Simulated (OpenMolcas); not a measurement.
# AlH (SMILES [AlH]): levels of theory compared

Aim: a comparison of 3 runs (B3LYP/pcseg-0, PBE/pcseg-0, r2SCAN/pcseg-0) of AlH. 

The calculation is run with OpenMolcas 26.06.

1 further run of the same task is left out (set aside as unsound or not needed).

### 1 The structure to begin with

AlH: 2 atoms, total charge 0, spin state singlet. As SMILES, `[AlH]`. The Al1–H2 distance was set to 2.420 Å, away from the relaxed value.

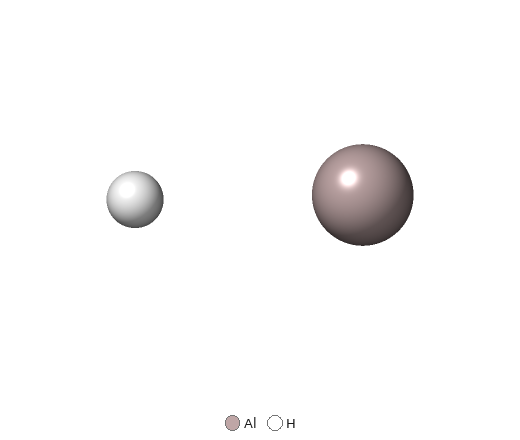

Viewed from a chosen angle; aluminium light grey, hydrogen white.

### 2 The energy at B3LYP/pcseg-0 (run 1)

job.input reads:

```
&GATEWAY
  BasLib=$CurrDir
  Coord
  2
  bohr
  Al     0.00000000     0.00000000    -1.52449876
  H      0.00000000     0.00000000     3.04901641
  Basis=pcseg-0
  Group=NoSym

&SEWARD
  GridInput
  Grid=UltraFine
  End of Grid

&SCF
  KSDFT=B3LYP
  Thresholds=1e-10 1e-07 1e-07 1e-05
  PrOrbitals=1 1
```

The basis set pcseg-0 is read from a file made from the Basis Set Exchange's data (not shown).

On the command line:

```
$ export MOLCAS_MEM=1860
$ pymolcas job.input > job.log
```

Standard output:

```text
--- Start Module: gateway ---
[...]
--- Stop Module: gateway /rc=_RC_ALL_IS_WELL_ ---
--- Start Module: seward ---
[...]
      Basis functions           15
--- Stop Module: seward /rc=_RC_ALL_IS_WELL_ ---
--- Start Module: scf ---
[...]
       Convergence after  11 Iterations
[...]
::    Total KS-DFT energy                            -242.6826969117
[...]
      Total spin, S                                     0.0000000000
[...]
      Total electronic charge=   14.000000
      Total            charge=   -0.000000
[...]
      Dipole Moment (debye):
      Origin of the operator (angstrom)=    0.0000    0.0000   -0.7196
                   X= -4.4167E-16               Y= -1.3786E-15               Z= -2.8281E+00           Total=  2.8281E+00
      Quadrupole Moment (debye*angstrom):
[...]
--- Stop Module: scf /rc=_RC_ALL_IS_WELL_ ---
[...]
```

Run time: 2.3 s. Hardware: 1 thread of Arm Neoverse V2, shared host; peak memory 0.37 GiB.

### 3 The energy at PBE/pcseg-0 (run 2)

job.input reads:

```
>>> EXPORT MOLCAS_PRINT=2

&GATEWAY
 BASLIB=$CurrDir
 COORD
 2
 bohr
 Al     0.00000000     0.00000000    -1.52449876
 H      0.00000000     0.00000000     3.04901641
 BASIS=pcseg-0
 GROUP=NoSym

&SEWARD
 GRIDINPUT
 Grid=UltraFine
 End of Grid

&SCF
 KSDFT=PBE
 THRESHOLDS=1e-10 1e-07 1e-07 1e-05
 PRORBITALS=1 1
```

The basis set pcseg-0 is read from a file made from the Basis Set Exchange's data (not shown).

On the command line:

```
$ export MOLCAS_MEM=1860
$ pymolcas job.input > job.log
```

Standard output:

```text
--- Start Module: gateway ---
[...]
--- Stop Module: gateway /rc=_RC_ALL_IS_WELL_ ---
--- Start Module: seward ---
[...]
      Basis functions           15
--- Stop Module: seward /rc=_RC_ALL_IS_WELL_ ---
--- Start Module: scf ---
[...]
       Convergence after  13 Iterations
[...]
::    Total KS-DFT energy                            -242.5215502831
[...]
      Total spin, S                                     0.0000000000
[...]
      Total electronic charge=   14.000000
      Total            charge=   -0.000000
[...]
      Dipole Moment (debye):
      Origin of the operator (angstrom)=    0.0000    0.0000   -0.7196
                   X= -2.7294E-16               Y=  3.1922E-17               Z= -2.5354E+00           Total=  2.5354E+00
      Quadrupole Moment (debye*angstrom):
[...]
--- Stop Module: scf /rc=_RC_ALL_IS_WELL_ ---
[...]
```

Wall time 2.4 s (1 thread of Arm Neoverse V2, shared host); peak memory 0.37 GiB.

### 4 The energy at r2SCAN/pcseg-0 (run 3)

job.inp reads:

```
>>> EXPORT MOLCAS_PRINT=2

&GATEWAY
  BasLib = $CurrDir
  Coord
  2
  bohr
  Al     0.00000000     0.00000000    -1.52449876
  H      0.00000000     0.00000000     3.04901641
  Basis = pcseg-0
  Group = NoSym

&SEWARD
  GridInput
  Grid=UltraFine
  End of Grid

&SCF
  KSDFT = 2
  1.0 MGGA_X_R2SCAN
  1.0 MGGA_C_R2SCAN
  Thresholds = 1e-10 1e-07 1e-07 1e-05
  PrOrbitals = 1 1
```

The basis set pcseg-0 is read from a file made from the Basis Set Exchange's data (not shown).

On the command line:

```
$ export MOLCAS_MEM=1860
$ pymolcas job.inp > job.log
```

Standard output:

```text
--- Start Module: gateway ---
[...]
--- Stop Module: gateway /rc=_RC_ALL_IS_WELL_ ---
--- Start Module: seward ---
[...]
      Basis functions           15
--- Stop Module: seward /rc=_RC_ALL_IS_WELL_ ---
--- Start Module: scf ---
[...]
       Convergence after  12 Iterations
[...]
::    Total KS-DFT energy                            -242.6163835069
[...]
      Total spin, S                                     0.0000000000
[...]
      Total electronic charge=   14.000000
      Total            charge=   -0.000000
[...]
      Dipole Moment (debye):
      Origin of the operator (angstrom)=    0.0000    0.0000   -0.7196
                   X=  2.3016E-16               Y= -7.6484E-15               Z= -2.6013E+00           Total=  2.6013E+00
      Quadrupole Moment (debye*angstrom):
[...]
--- Stop Module: scf /rc=_RC_ALL_IS_WELL_ ---
[...]
```

It took 2.6 s on 1 thread of Arm Neoverse V2, shared host; peak memory 0.37 GiB.

### 5 The series

```
run           level  energy (Eh)  dipole moment (D)  HOMO energy (eV)  LUMO energy (eV)  wall time
  1   B3LYP/pcseg-0  -242.682697               2.83             -5.41             -2.31      2.3 s
  2     PBE/pcseg-0  -242.521550               2.54             -4.72             -2.88      2.4 s
  3  r2SCAN/pcseg-0  -242.616384               2.60             -4.95             -2.78      2.6 s
```

### 6 Results

```
            quantity          value
 run 3: total energy  -242.61638 Eh
run 3: dipole moment         2.60 D
  run 3: HOMO energy       -4.95 eV
  run 3: LUMO energy       -2.78 eV
run 3: HOMO–LUMO gap        2.17 eV
```

**Reading.** The dipole moment (its size) runs from 2.54 D (PBE/pcseg-0) to 2.83 D (B3LYP/pcseg-0). The HOMO–LUMO gap runs from 1.83 eV (PBE/pcseg-0) to 3.10 eV (B3LYP/pcseg-0). Totals of different functionals can't be ranked against each other. All runs together took 7.3 s, the longest 2.6 s.
